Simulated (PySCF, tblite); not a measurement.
# C₅H₉BClN: geometry, infrared bands and NMR shifts

What infrared bands and NMR shifts should C₅H₉BClN (`CNB[C@@H]1C/C1=C/Cl`) show?

The runs use tblite 0.8.0 and PySCF 2.14.0, with density-fitted response routines of our own; the level of theory stands in each step. All values are computed, except where a source is named. Atoms are numbered from 0 throughout.

## 1. The starting structure

17 atoms, charge 0, multiplicity 1; geometry from: force field or distance geometry start.

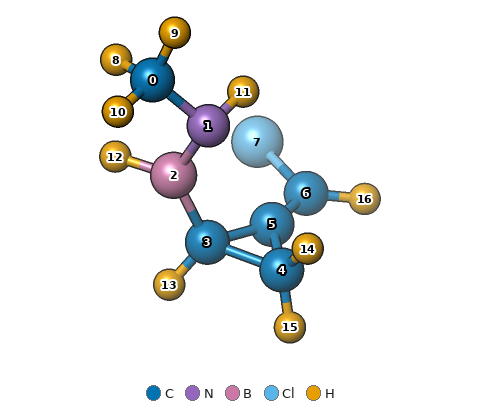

The starting geometry (carbon blue, nitrogen purple, boron pink, chlorine blue, hydrogen amber), atoms numbered.

## 2. Relaxing the molecule with GFN2-xTB

Job settings and geometry (Å):

```
{"job": {"kind": "relax", "xc": "GFN2-xTB", "basis": "xTB"}, "charge": 0, "multiplicity": 1}
C     -2.746600     0.662100     0.377300
N     -1.467800     0.140600     0.814300
B     -0.618400    -0.079900    -0.401900
C      0.733100    -0.836400    -0.491000
C      1.291100    -1.590300     0.706900
C      1.791000    -0.234300     0.354500
C      2.651600     0.736000     0.698600
Cl     2.733300     2.228400    -0.238900
H     -2.596500     1.452100    -0.398900
H     -3.356400     1.086500     1.218900
H     -3.353500    -0.149100    -0.100600
H     -1.001500     0.909200     1.368300
H     -0.972800     0.505300    -1.386100
H      0.953400    -1.297900    -1.460100
H      0.661700    -1.750000     1.581600
H      1.980100    -2.396900     0.430700
H      3.311100     0.626700     1.566000
```

Command:

```
> OMP_NUM_THREADS=1 python probes_run.py task.json out
```

The driver reads the jobs from task.json and runs them one after another.

**Question.** This job is followed by: GFN2-xTB harmonic vibrations, gas phase; GIAO PBE0/pcSseg-1 NMR shielding, non-relativistic, gas phase. What will the session give for the following? strongest single infrared mode (GFN2-xTB); zero-point energy (GFN2-xTB); 13C shifts against TMS (PBE0/pcSseg-1); 1H shifts against TMS (PBE0/pcSseg-1, means over atoms taken as alike); 15N shifts against NH3 (PBE0/pcSseg-1); 11B shifts against BF3·OEt2 (PBE0/pcSseg-1); 35Cl shifts against HCl (PBE0/pcSseg-1); surface potential, least and greatest.

**Answer**, as computed:

| quantity | value |
| --- | --- |
| strongest single infrared mode (GFN2-xTB) | 2623 cm⁻¹, 171 km/mol |
| zero-point energy (GFN2-xTB) | 82.9 kcal/mol |
| 13C shifts against TMS (PBE0/pcSseg-1) | 138.2, 119.1, 38.0, 17.3, 12.7 ppm |
| 1H shifts against TMS (PBE0/pcSseg-1, means over atoms taken as alike) | 6.56, 5.13, 3.70, 3.08, 1.63, 1.31, 1.03 ppm |
| 15N shifts against NH3 (PBE0/pcSseg-1) | 123.4 ppm |
| 11B shifts against BF3·OEt2 (PBE0/pcSseg-1) | 37.6 ppm |
| 35Cl shifts against HCl (PBE0/pcSseg-1) | 208 ppm |
| surface potential, least and greatest | -0.80 V and 1.39 V |

What this shows: Relaxing lowered the energy by 1.338 eV in 167 steps; the close pair that moved most is N1–B2, from 1.500 to 1.377 Å. No mode is imaginary among the 45: a minimum at this level. The strongest single mode, at 2623 cm⁻¹, moves mainly H12. Unscaled tight-binding wavenumbers are off by several per cent, some by more. Its intensities can rank the bands wrongly. H16 (hydrogen on an alkene CH) lies farthest downfield among hydrogen, at 6.56 ppm; a vinylic proton, deshielded by the sp2 carbon and the C=C anisotropy. At PBE0/pcSseg-1: The widest tensor belongs to Cl7: span 457 ppm, with a paramagnetic part of -407 ppm.

Wall time with 17 atoms in the input: PBE0/pcSseg-1 NMR shielding in PySCF, 35 s, on one thread of Arm Neoverse V1. The hosts were shared with other jobs.
